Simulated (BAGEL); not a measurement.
**C3H5O (SMILES C=CC[O]): UHF/6-31G(d) (density fitting with qzvpp-jkfit, spherical functions)**

Aim: the vertical electron affinity of C3H5O at UHF/6-31G* (density fitting with qzvpp-jkfit, spherical functions), from 2 runs. 

The calculation is run with BAGEL 1.2.2.

## Step 1: The system as given

C3H5O has 9 atoms, charge 0, and is taken as a doublet. As SMILES, `C=CC[O]`. Geometry: relaxed at PBE0-D4/def2-TZVP.

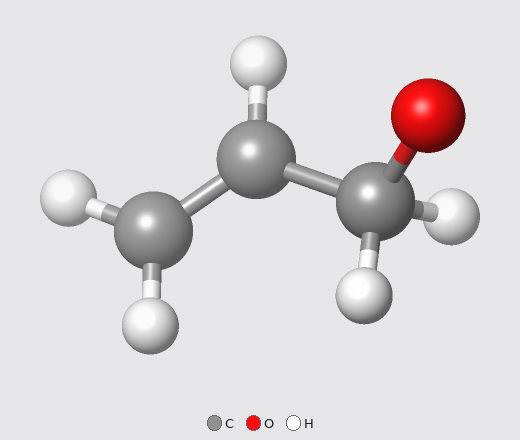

Viewed from a chosen angle; carbon grey, oxygen red, hydrogen white.

## Step 2: A single-point energy at UHF/6-31G(d) (density fitting with qzvpp-jkfit, spherical functions)

job.json

```json
{ "bagel": [

{
  "title": "molecule",
  "basis": "6-31gs.json",
  "df_basis": "qzvpp-jkfit",
  "angstrom": "true",
  "geometry": [
    { "atom": "C", "xyz": [   -0.283800,    1.272500,    0.504600 ] },
    { "atom": "C", "xyz": [    0.431100,    0.355500,   -0.127900 ] },
    { "atom": "C", "xyz": [   -0.005700,   -1.068000,   -0.279600 ] },
    { "atom": "O", "xyz": [    0.944100,   -1.999300,   -0.016000 ] },
    { "atom": "H", "xyz": [   -1.239800,    1.028700,    0.959000 ] },
    { "atom": "H", "xyz": [    0.055200,    2.297700,    0.595500 ] },
    { "atom": "H", "xyz": [    1.394000,    0.600900,   -0.568500 ] },
    { "atom": "H", "xyz": [   -0.945900,   -1.269900,    0.262200 ] },
    { "atom": "H", "xyz": [   -0.260800,   -1.264300,   -1.346300 ] }
  ]
},
{
  "title": "uhf",
  "nopen": 1
},
{
  "title": "print",
  "file": "orbitals.molden",
  "orbitals": "true"
}

]}
```

The basis set 6-31G* is read from a file made from the Basis Set Exchange's data (not shown).

Started as:

```bash
$ BAGEL_NUM_THREADS=1 BAGEL job.json > job.out
```

Log:

```text
* using 1 threads per process

  ===============================================================
  ===============================================================

  *** Geometry ***

  { "atom" : "C", "xyz" : [     -0.536304,      2.404676,      0.953556 ] },
  { "atom" : "C", "xyz" : [      0.814661,      0.671798,     -0.241696 ] },
  { "atom" : "C", "xyz" : [     -0.010771,     -2.018228,     -0.528367 ] },
  { "atom" : "O", "xyz" : [      1.784090,     -3.778129,     -0.030236 ] },
  { "atom" : "H", "xyz" : [     -2.342882,      1.943961,      1.812247 ] },
  { "atom" : "H", "xyz" : [      0.104313,      4.342024,      1.125332 ] },
  { "atom" : "H", "xyz" : [      2.634278,      1.135536,     -1.074309 ] },
  { "atom" : "H", "xyz" : [     -1.787492,     -2.399763,      0.495486 ] },
  { "atom" : "H", "xyz" : [     -0.492841,     -2.389181,     -2.544138 ] },

  Number of auxiliary basis functions:      392

  Since a DF basis is specified, we compute 2- and 3-index integrals:
    o Being stored without compression. Storage requirement is 0.014 GB

  Number of basis functions:       66
  Number of electrons      :       31

    * METHOD: MOLECULE                             0.15

  *** Open-shell HF ***

  === Nuclear Repulsion ===
   108.8213905697

      * DIIS with orbital gradients will be used.

  === UHF iteration (6-31gs.json) ===
      0       -190.91775318          0.04935763           0.06
      1       -191.02565351          0.04915776           0.07
      2       -191.12458811          0.03686091           0.06
      3       -191.27691160          0.00625318           0.06
      4       -191.29438390          0.00253120           0.07
      5       -191.29763509          0.00103614           0.07
      6       -191.29814132          0.00047410           0.07
      7       -191.29827999          0.00030873           0.07
      8       -191.29835014          0.00023580           0.07
      9       -191.29841544          0.00016937           0.07
     10       -191.29846747          0.00013841           0.06
     11       -191.29850031          0.00013141           0.06
     12       -191.29852783          0.00012843           0.06
     13       -191.29859765          0.00012170           0.06
     14       -191.29880545          0.00009947           0.06
     15       -191.29900101          0.00009655           0.06
     16       -191.29900537          0.00008413           0.06
     17       -191.29912910          0.00007037           0.06
     18       -191.29915822          0.00003351           0.06
     19       -191.29917814          0.00002541           0.07
     20       -191.29919421          0.00001214           0.07
     21       -191.29919784          0.00000604           0.06
     22       -191.29919960          0.00000252           0.07
     23       -191.29920068          0.00000192           0.10
     24       -191.29920180          0.00000182           0.07
     25       -191.29920283          0.00000175           0.07
     26       -191.29920380          0.00000174           0.07
     27       -191.29920493          0.00000174           0.06
     28       -191.29920400          0.00000175           0.06
     29       -191.29920470          0.00000173           0.06
     30       -191.29920494          0.00000172           0.06
     31       -191.29920579          0.00000169           0.06
     32       -191.29920771          0.00000162           0.06
     33       -191.29921077          0.00000159           0.07
     34       -191.29921195          0.00000155           0.06
     35       -191.29921775          0.00000169           0.06
     36       -191.29921721          0.00000233           0.06
     37       -191.29921882          0.00000129           0.06
     38       -191.29921891          0.00000068           0.06
     39       -191.29921904          0.00000041           0.06
     40       -191.29921899          0.00000040           0.06
     41       -191.29921910          0.00000044           0.06
     42       -191.29921888          0.00000046           0.06
     43       -191.29921898          0.00000044           0.06
     44       -191.29921897          0.00000044           0.06
     45       -191.29921900          0.00000044           0.07
     46       -191.29921910          0.00000043           0.06
     47       -191.29921925          0.00000042           0.06
     48       -191.29921920          0.00000041           0.06
     49       -191.29921914          0.00000044           0.06
     50       -191.29921920          0.00000042           0.06
     51       -191.29921922          0.00000041           0.06
     52       -191.29921916          0.00000043           0.06
     53       -191.29921935          0.00000040           0.06
     54       -191.29921938          0.00000038           0.06
     55       -191.29921936          0.00000028           0.06
     56       -191.29921930          0.00000024           0.06
     57       -191.29921942          0.00000014           0.06
     58       -191.29921941          0.00000009           0.06
     59       -191.29921941          0.00000008           0.07
     60       -191.29921942          0.00000003           0.06
     61       -191.29921942          0.00000003           0.06
     62       -191.29921942          0.00000002           0.06
     63       -191.29921942          0.00000001           0.06
     64       -191.29921942          0.00000001           0.06
     65       -191.29921942          0.00000001           0.06
     66       -191.29921942          0.00000001           0.06
    * SCF iteration converged.

    * S^2 (UHF) is 0.7923

    * Permanent dipole moment:
           (    0.489047,    -0.526521,     0.192760) a.u.

    * METHOD: UHF                                  4.40

    * METHOD: PRINT                                0.01

  ===============================================================
```

It took 4.8 s on 1 thread of Arm Neoverse V1, shared host.

## Step 3: The singlet anion at the same level

hf.json

```json
{ "bagel" : [

{
  "title" : "molecule",
  "basis" : "6-31gs.json",
  "df_basis" : "qzvpp-jkfit",
  "angstrom" : "true",
  "geometry" : [
    { "atom" : "C", "xyz" : [   -0.283800,    1.272500,    0.504600 ] },
    { "atom" : "C", "xyz" : [    0.431100,    0.355500,   -0.127900 ] },
    { "atom" : "C", "xyz" : [   -0.005700,   -1.068000,   -0.279600 ] },
    { "atom" : "O", "xyz" : [    0.944100,   -1.999300,   -0.016000 ] },
    { "atom" : "H", "xyz" : [   -1.239800,    1.028700,    0.959000 ] },
    { "atom" : "H", "xyz" : [    0.055200,    2.297700,    0.595500 ] },
    { "atom" : "H", "xyz" : [    1.394000,    0.600900,   -0.568500 ] },
    { "atom" : "H", "xyz" : [   -0.945900,   -1.269900,    0.262200 ] },
    { "atom" : "H", "xyz" : [   -0.260800,   -1.264300,   -1.346300 ] }
  ]
},
{
  "title" : "hf",
  "charge" : -1
},
{
  "title" : "print",
  "file" : "orbitals.molden",
  "orbitals" : "true"
}

]}
```

The basis set 6-31G* is read from a file made from the Basis Set Exchange's data (not shown).

Started as:

```bash
$ BAGEL_NUM_THREADS=1 BAGEL hf.json > hf.out
```

Log:

```text
* using 1 threads per process

  ===============================================================
  ===============================================================

  *** Geometry ***

  { "atom" : "C", "xyz" : [     -0.536304,      2.404676,      0.953556 ] },
  { "atom" : "C", "xyz" : [      0.814661,      0.671798,     -0.241696 ] },
  { "atom" : "C", "xyz" : [     -0.010771,     -2.018228,     -0.528367 ] },
  { "atom" : "O", "xyz" : [      1.784090,     -3.778129,     -0.030236 ] },
  { "atom" : "H", "xyz" : [     -2.342882,      1.943961,      1.812247 ] },
  { "atom" : "H", "xyz" : [      0.104313,      4.342024,      1.125332 ] },
  { "atom" : "H", "xyz" : [      2.634278,      1.135536,     -1.074309 ] },
  { "atom" : "H", "xyz" : [     -1.787492,     -2.399763,      0.495486 ] },
  { "atom" : "H", "xyz" : [     -0.492841,     -2.389181,     -2.544138 ] },

  Number of auxiliary basis functions:      392

  Since a DF basis is specified, we compute 2- and 3-index integrals:
    o Being stored without compression. Storage requirement is 0.014 GB

  Number of basis functions:       66
  Number of electrons      :       31

    * METHOD: MOLECULE                             0.14

  *** RHF ***

  === Nuclear Repulsion ===
   108.8213905697

      * DIIS with orbital gradients will be used.

  === RHF iteration (6-31gs.json) ===
      0       -190.97748565          0.02649828           0.03
      1       -191.15979701          0.01617406           0.03
      2       -191.26185553          0.00289472           0.03
      3       -191.26498253          0.00086203           0.03
      4       -191.26528371          0.00020852           0.03
      5       -191.26531372          0.00007974           0.03
      6       -191.26531775          0.00004315           0.03
      7       -191.26531894          0.00000659           0.03
      8       -191.26531897          0.00000246           0.03
      9       -191.26531898          0.00000097           0.03
     10       -191.26531898          0.00000029           0.03
     11       -191.26531898          0.00000011           0.03
     12       -191.26531898          0.00000004           0.03
     13       -191.26531898          0.00000001           0.03
     14       -191.26531898          0.00000000           0.03
    * SCF iteration converged.

    * Permanent dipole moment:
           (    0.794372,    -2.170712,     0.072733) a.u.

    * METHOD: HF                                   0.57

    * METHOD: PRINT                                0.01

  ===============================================================
```

It took 0.85 s on 1 thread of Arm Neoverse V1, shared host.

## Step 4: Results

Level: UHF/6-31G* (density fitting with qzvpp-jkfit, spherical functions).

| quantity | value |
| --- | --- |
| doublet C3H5O: total energy | -191.29922 Eh |
| doublet C3H5O: dipole moment | 1.89 D |
| doublet C3H5O: ⟨S²⟩ | 0.792 |
| singlet anion: total energy | -191.26532 Eh |
| singlet anion: HOMO energy | -2.01 eV |
| singlet anion: LUMO energy | 9.95 eV |
| singlet anion: HOMO–LUMO gap (to an unbound level, set by the basis) | 11.96 eV |
| vertical electron affinity (to the singlet anion) | -0.922 eV |

The anion lies 0.92 eV (89.0 kJ/mol) above the neutral: the electron isn't bound at this level, and such a value depends on the basis. Without diffuse functions anions come out too high. Hartree–Fock misses the correlation that binds many anions.
